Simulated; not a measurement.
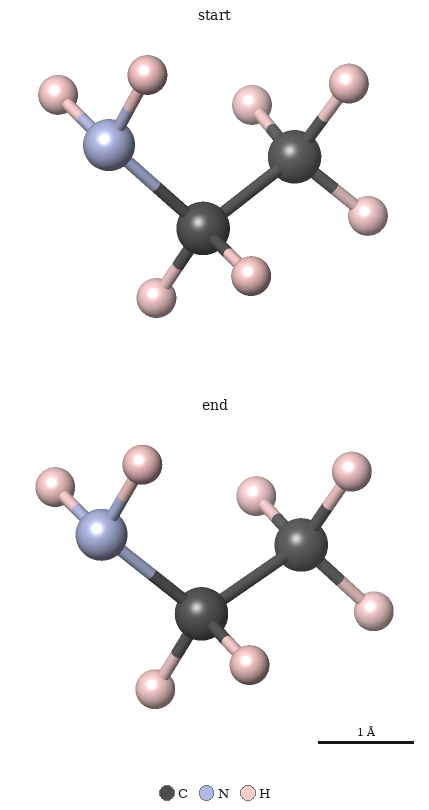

The structure of C₂H₇N (coarse preliminary run) before (top) and after (bottom) a relaxation, at one scale.

Style: ball-and-stick. Shown at a tilt.

The start comes from a force field.

The calculation used RKS PBE-D4/def2-SVP.

The input:
```yaml
crystal:
  periodic: [false, false, false]
  atoms:
    - {symbol: C, position_ang: [-0.726000, 0.446600, -0.480700]}
    - {symbol: C, position_ang: [0.053100, -0.696300, -0.031800]}
    - {symbol: N, position_ang: [1.138900, -0.260300, 0.789100]}
    - {symbol: H, position_ang: [-1.531800, 0.159400, -1.120200]}
    - {symbol: H, position_ang: [-0.172100, 1.183200, -1.102300]}
    - {symbol: H, position_ang: [-1.194800, 1.052700, 0.357900]}
    - {symbol: H, position_ang: [0.471800, -1.234000, -0.895000]}
    - {symbol: H, position_ang: [-0.531200, -1.371700, 0.530300]}
    - {symbol: H, position_ang: [0.820800, 0.272100, 1.649000]}
    - {symbol: H, position_ang: [1.754500, 0.397100, 0.306800]}
basis:
  gaussian: {orbitals: def2-SVP}
hamiltonian: {xc: pbe, dispersion: d4}
relax: {f_tol: 0.03, max_steps: 200}
```

Launched with:
```bash
dft run in.yaml --threads 2 --pin off --events-out ev --progress --plain --max-ram 32768MiB --backend cpu
```

What changed between the two?

Answer. The energy falls by 7.98 kcal/mol in 3 geometry steps. Largest force component: 2.4 eV/Å at the start, 0.025 eV/Å at the end. The atom that moves furthest after the best rigid fit is H4 (0.10 Å). Largest moves by element: H 0.10 Å, N 0.09 Å, C 0.09 Å. Some distances before and after: C1–C2 1.454 → 1.534 Å, C2–H8 1.055 → 1.113 Å, C1–H4 1.068 → 1.111 Å, C2–N3 1.429 → 1.461 Å. Bond angles that change, for instance: C1–C2–N3 110.2° → 116.3°, H4–C1–H5 102.7° → 107.6°, C2–C1–H5 115.2° → 111.1°.

A run of the calculation behind this (10 atoms in its input) took 2.8 s of wall time on 2 threads (processor not recorded). The program was a development build.
